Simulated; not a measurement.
# Where Ca sits on Os(0001)

Ca atoms on one face of an Os(0001) slab of four planes, one for every nine atoms of the outermost plane. The atoms were relaxed with PBE. Deeper planes are drawn paler.

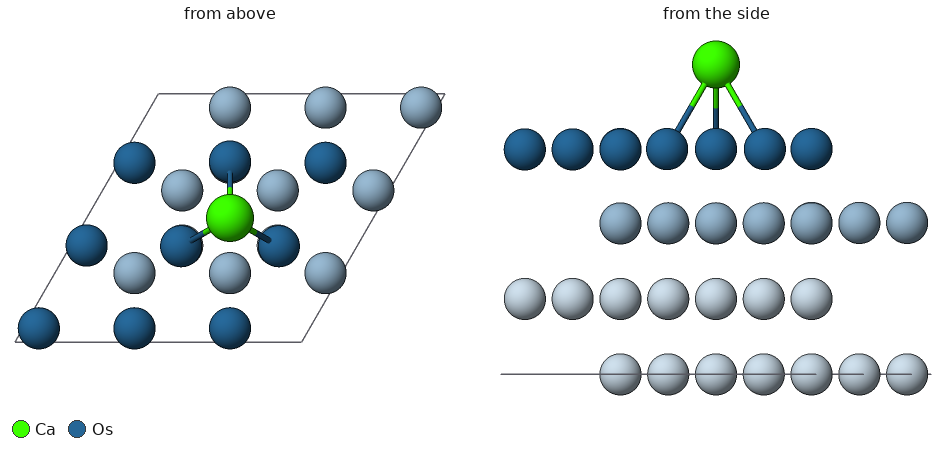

Each Ca sits in a hollow between three atoms, 2.43 Å above the outermost plane of Os, with Ca–Os distances of 2.91 Å. No atom of the second plane lies below it, which makes it the fcc hollow. Whether another site would be lower in energy isn't told by this run.

Measured cost: 13 min on 4 threads of Arm Neoverse V2, shared host (relaxation of atoms, PBE, CaOs36, 37 atoms, k-mesh 5×5×1, cutoff 420 eV).
